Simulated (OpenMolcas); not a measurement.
**doublet NClO+, step by step**

Wanted: the energy (UHF/STO-3G), then the energy (CASSCF(5,5)/STO-3G), then the energy (CASPT2(5,5)/STO-3G), then a single-point energy (SC-NEVPT2(5,5)/STO-3G) of doublet NClO+. 

The calculation is run with OpenMolcas 26.06.

## (1) Starting point

The species is NClO+ (3 atoms), meant as a doublet with charge +1. As SMILES of the parent species, `O=NCl`. The shape is that of a PBE0-D4/def2-TZVP optimisation. That shape belongs to the parent species and isn't relaxed for this state.

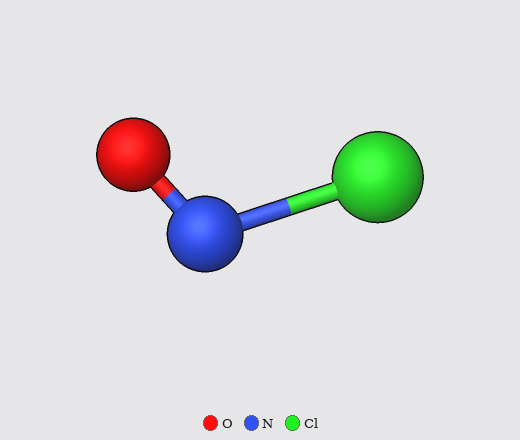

The structure, seen from a chosen angle (oxygen red, nitrogen blue, chlorine green).

## (2) A single-point energy at UHF/STO-3G (run 1)

input.xyz reads:

```xyz
3

O      1.000080    -0.338330     0.513880
N      0.052050    -0.599550    -0.035840
Cl    -1.052130     0.937900    -0.478040
```

step1.input reads:

```
&GATEWAY
BASLIB
$CurrDir
COORD
input.xyz
BASIS
STO-3G
GROUP
NoSym
&SEWARD
&SCF
UHF
CHARGE
1
SPIN
2
SCRAMBLE
0.25
PRORBITALS
1 1
```

The basis set STO-3G is read from a file made from the Basis Set Exchange's data (not shown).

Run with:

```
$ export MOLCAS_MEM=1860
$ pymolcas step1.input > step1.log
```

Log:

```text
--- Start Module: gateway ---
[...]
--- Stop Module: gateway /rc=_RC_ALL_IS_WELL_ ---
--- Start Module: seward ---
[...]
      Basis functions           19
--- Stop Module: seward /rc=_RC_ALL_IS_WELL_ ---
--- Start Module: scf ---
[...]
       Convergence after  37 Iterations
[...]
::    Total SCF energy                               -581.7375384249
[...]
      Total spin, S                                     0.6286492837
[...]
      Total electronic charge=   31.000000
      Total            charge=    1.000000
[...]
      Dipole Moment (debye):
      Origin of the operator (angstrom)=   -0.3089    0.2923   -0.1385
                   X=  1.9839E+00               Y= -1.4286E+00               Z=  9.3804E-01           Total=  2.6185E+00
      Center of Charge (angstrom)
[...]
--- Stop Module: scf /rc=_RC_ALL_IS_WELL_ ---
[...]
```

It took 2.3 s on 1 thread of AMD EPYC 9R14 (Zen 4), shared host; peak memory 0.37 GiB.

## (3) The energy at CASSCF(5,5)/STO-3G (run 2)

input.xyz is that of step 2.

step2.inp reads:

```
&GATEWAY
 BasLib
 $CurrDir
 Coord
 input.xyz
 Basis
 STO-3G
 Group
 NoSym

&SEWARD

&RASSCF
 FileOrb
 $CurrDir/step1.UnaOrb
 Spin
 2
 Nactel
 5 0 0
 Inactive
 13
 Ras2
 5
 OrbListing
 Nothing
```

The basis set STO-3G is read from a file made from the Basis Set Exchange's data (not shown).

Run with:

```
$ export MOLCAS_MEM=1860
$ pymolcas step2.inp > step2.log
```

Log:

```text
--- Start Module: gateway ---
[...]
--- Stop Module: gateway /rc=_RC_ALL_IS_WELL_ ---
--- Start Module: seward ---
[...]
      Basis functions           19
--- Stop Module: seward /rc=_RC_ALL_IS_WELL_ ---
--- Start Module: rasscf ---
[...]
      Number of active orbitals                  5
[...]
      Spin quantum number                      0.5
[...]
      Active orbitals                            5
[...]
      Number of CSFs                            75
[...]
      Number of root(s) required                 1
[...]
      Convergence after 35 iterations
[...]
      printout of CI-coefficients larger than  0.05 for root  1
      energy=    -581.830642
      conf/sym  11111     Coeff  Weight
             1  22u00  -0.95938 0.92042
            30  20u20  -0.17479 0.03055
            35  ududu  -0.05717 0.00327
            36  uduud  -0.10842 0.01175
            41  02u02  -0.11259 0.01268
            66  uuudd   0.08853 0.00784
      Natural orbitals and occupation numbers for root  1
      sym 1:   1.934490   1.905049   1.003195   0.095597   0.061669
      ************************************************************************************************************************
      *                                                    Final results                                                     *
[...]
::    RASSCF root number  1 Total energy:   -581.83064184
[...]
      Total electronic charge=   31.000000
      Total            charge=    1.000000
[...]
      Dipole Moment (debye):
      Origin of the operator (angstrom)=   -0.3089    0.2923   -0.1385
                   X=  2.2346E+00               Y= -1.6062E+00               Z=  1.0564E+00           Total=  2.9477E+00
      Center of Charge (angstrom)
[...]
--- Stop Module: rasscf /rc=_RC_ALL_IS_WELL_ ---
[...]
```

Run time: 2.5 s. Hardware: 1 thread of AMD EPYC 9R14 (Zen 4), shared host; peak memory 0.37 GiB.

## (4) The energy at CASPT2(5,5)/STO-3G (run 3)

input.xyz is that of step 3.

step3.input reads:

```
&GATEWAY
 BasLib=$CurrDir
 Coord=input.xyz
 Basis=STO-3G
 Group=NoSym

&SEWARD

&RASSCF
 FileOrb=$CurrDir/step2.RasOrb
 Spin=2
 Nactel=5 0 0
 Inactive=13
 Ras2=5
 OrbListing=Nothing

&CASPT2
 Imaginary=0.1
 Frozen=7
```

The basis set STO-3G is read from a file made from the Basis Set Exchange's data (not shown).

Run with:

```
$ export MOLCAS_MEM=1860
$ pymolcas step3.input > step3.log
```

Log:

```text
--- Start Module: gateway ---

                                              &GATEWAY

                       available to each process: 1.9 GB of memory, 1 thread

 Basis Set     1 Label: O.STO-3G
 Basis set is read from library:.
 basistype.tbl is not found

 Basis Set     2 Label: N.STO-3G
 Basis set is read from library:.
 basistype.tbl is not found

 Basis Set     3 Label: CL.STO-3G
 Basis set is read from library:.
 basistype.tbl is not found

++    Symmetry information:
      ---------------------

                    Character Table for C1

                             E
                    a        1  x, y, xy, Rz, z, xz, Ry, yz, Rx, I
--

++    Basis set information:
      ----------------------

      Basis set label: O.STO-3G.........

[... 116 lines left out ...]
      Nuclear repulsion energy =   86.24946244
[... 84 lines left out ...]
      Note: transformation to natural orbitals
[... 4 lines left out ...]
      conf/sym  11111     Coeff  Weight
[... 14 lines left out ...]
++    Final optimization conditions:
[... 16 lines left out ...]
::    RASSCF root number  1 Total energy:   -581.83064185
[... 59 lines left out ...]
      Natural orbitals for root   1 are written to the RASORB.1 file
[... 53 lines left out ...]
      Imaginary shift                            0.10
[... 11 lines left out ...]
++ CASPT2 computation for group   1

********************************************************************************
 Multi-State initialization phase begins for group   1
--------------------------------------------------------------------------------
********************************************************************************
 Compute H0 matrices for state    1
--------------------------------------------------------------------------------
--------------------------------------------------------------------------------
 H0 matrices have been computed.

********************************************************************************
  CASPT2 EQUATION SOLUTION
--------------------------------------------------------------------------------
 Invalid disk address                    -8
 I/O error in DaFile_checkarg
 Unit =                    45

--- Stop Module: caspt2 /rc=-6 ---

.########################.
.# Non-zero return code #.
.########################.

    Timing: Wall=1.66 User=1.14 System=0.45
```

Run time: 1.8 s. Hardware: 1 thread of AMD EPYC 9R14 (Zen 4), shared host; peak memory 0.37 GiB.

The program stopped with an error.

## (5) A single-point energy at SC-NEVPT2(5,5)/STO-3G (run 4)

input.xyz is that of step 4.

step4.inp reads:

```
* ClNO NEVPT2
&GATEWAY
BasLib
$CurrDir
Coord
input.xyz
Basis
STO-3G
Group
NoSym
&SEWARD
&RASSCF
FileOrb
$CurrDir/step2.RasOrb
Spin
2
Nactel
5 0 0
Inactive
13
Ras2
5
OrbListing
Nothing
&CASPT2
SC-NEVPT2
Frozen
7
```

The basis set STO-3G is read from a file made from the Basis Set Exchange's data (not shown).

Run with:

```
$ export MOLCAS_MEM=1860
$ pymolcas step4.inp > step4.log
```

Log:

```text
--- Start Module: gateway ---
[...]
--- Stop Module: gateway /rc=_RC_ALL_IS_WELL_ ---
[...]
      Basis functions           19
[...]
--- Start Module: rasscf ---
[...]
      Number of active orbitals                  5
[...]
      Spin quantum number                      0.5
[...]
      Active orbitals                            5
[...]
      Number of CSFs                            75
[...]
      Number of root(s) required                 1
[...]
      Convergence after  4 iterations
[...]
      printout of CI-coefficients larger than  0.05 for root  1
      energy=    -581.830642
      conf/sym  11111     Coeff  Weight
             1  22u00  -0.95938 0.92042
            30  20u20  -0.17479 0.03055
            35  ududu  -0.05717 0.00327
            36  uduud  -0.10842 0.01175
            41  02u02  -0.11259 0.01268
            66  uuudd   0.08853 0.00784
      Natural orbitals and occupation numbers for root  1
      sym 1:   1.934491   1.905050   1.003195   0.095597   0.061668
      ************************************************************************************************************************
      *                                                    Final results                                                     *
[...]
::    RASSCF root number  1 Total energy:   -581.83064185
[...]
      Total electronic charge=   31.000000
      Total            charge=    1.000000
[...]
      Dipole Moment (debye):
      Origin of the operator (angstrom)=   -0.3089    0.2923   -0.1385
                   X=  2.2345E+00               Y= -1.6062E+00               Z=  1.0564E+00           Total=  2.9477E+00
      Center of Charge (angstrom)
[...]
--- Stop Module: rasscf /rc=_RC_ALL_IS_WELL_ ---
--- Start Module: caspt2 ---
[...]
 ###    WARNING: User changed nr of frozen orbitals.                         ###
 ###############################################################################
[...]
      E2 (Variational):          -0.0610819163
[...]
      E2 (Variational):          -0.0606408761
      Total energy:            -581.8912827223
[...]
      Reference weight:           0.97564
[...]
::    SC-NEVPT2 Root  1     Total energy:   -581.89128272
[...]
--- Stop Module: caspt2 /rc=_RC_ALL_IS_WELL_ ---
[...]
```

Wall time 1.9 s (1 thread of AMD EPYC 9R14 (Zen 4), shared host); peak memory 0.37 GiB.

## (6) Summary of results

| quantity | value |
| --- | --- |
| run 1, UHF/STO-3G: total energy | -581.73754 Eh |
| run 1, UHF/STO-3G: HOMO energy (highest over α and β) | -19.83 eV |
| run 1, UHF/STO-3G: LUMO energy (lowest over α and β) | -8.09 eV |
| run 1, UHF/STO-3G: ⟨S²⟩ | 1.024 |
| run 2, CASSCF(5,5)/STO-3G: total energy | -581.83064 Eh |
| run 4, SC-NEVPT2(5,5)/STO-3G: total energy | -581.89128 Eh |
| run 3, CASPT2(5,5)/STO-3G | no result (crashed) |

In words: ⟨S²⟩ (run 1, UHF/STO-3G) is 1.02 where a pure doublet has 0.75: the reference is spin-contaminated. Mulliken charges (run 2, CASSCF(5,5)/STO-3G) run from +0.28 on Cl3 to +0.41 on N2. Mulliken charges (run 4, SC-NEVPT2(5,5)/STO-3G) of the CASSCF density run from +0.28 on Cl3 to +0.41 on N2. 1 of the 4 runs did not end normally.
